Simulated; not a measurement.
# Band structure of 1T-HgI₂ monolayer in an electric field

1T-HgI₂ monolayer, a = 4.285 Å in the plane. A PBE calculation by the program (a plane-wave cutoff of 420 eV and 18 × 18 × 1 k-points). The field stands at right angles to the layer. Each panel has its zero at its own valence-band top.

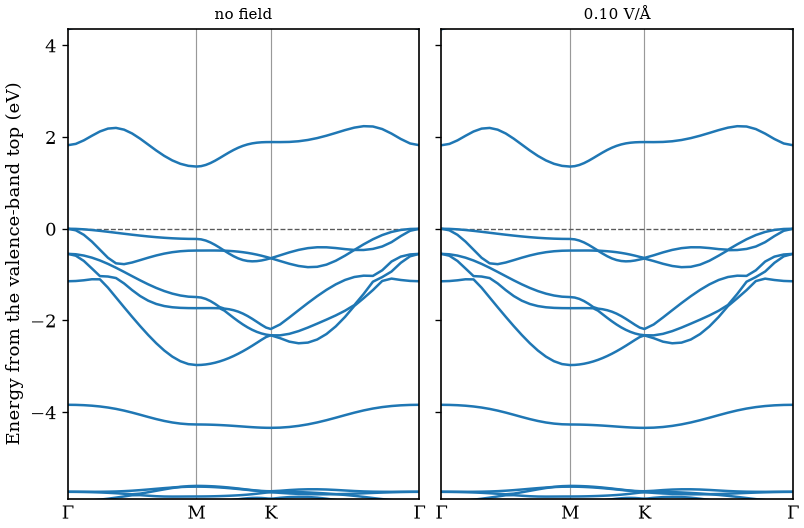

| field | gap on the path (eV) | smallest vertical gap (eV) | valence top | conduction bottom |
| --- | --- | --- | --- | --- |
| no field | 1.36 | 1.58 | Γ | M |
| 0.10 V/Å | 1.36 | 1.58 | Γ | M |

The gap on this path changes by less than 0.01 eV. Gaps from PBE tend to fall short of measured ones, often by a third or more. Spin–orbit coupling is left out.

What the underlying runs cost (PBE-D3(BJ), HgI2, 3 atoms, k-mesh 18×18×1, cutoff 420 eV), all on 2 threads of Intel Xeon at 2.70GHz, shared host:

| run | wall time |
| --- | --- |
| SCF, bands and DOS | 40 s |
| SCF and bands | 48 s |
